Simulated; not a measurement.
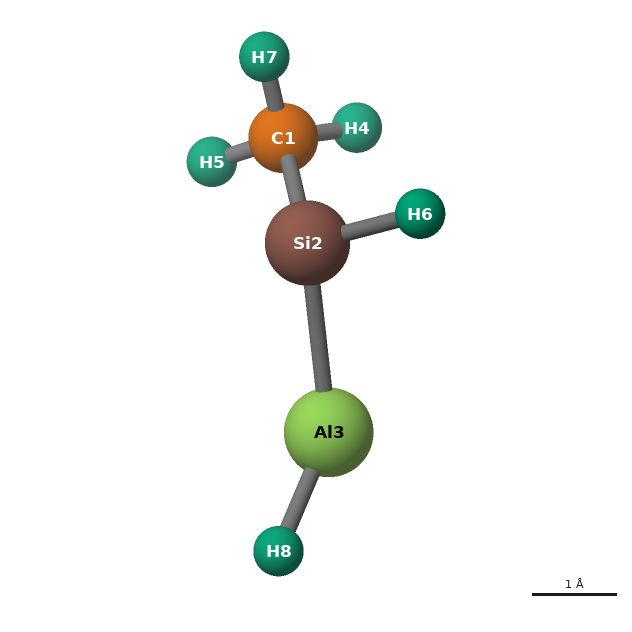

The view is orthographic, and the bar gives the scale. The computed structure is the end point of a PBE0-D4/def2-TZVP optimisation. No frequency run is at hand to confirm it as a minimum.

Give an XYZ file in the frame of the picture: x to the right, y up, z towards the viewer, origin at the mean of the atomic positions.

```xyz
8
CH5AlSi
C   -0.28   1.22  -0.58
Si   0.01  -0.03   0.82
Al   0.27  -2.29   0.22
H    0.60   1.35  -1.22
H   -1.13   0.94  -1.20
H    1.36   0.32   1.41
H   -0.50   2.19  -0.13
H   -0.33  -3.70   0.67
```

Cost: the PBE0-D4/def2-TZVP run behind this (8 atoms in its input) took 11 s of wall time on 2 threads of Arm Neoverse V2. The host was shared, and the program was a development build.
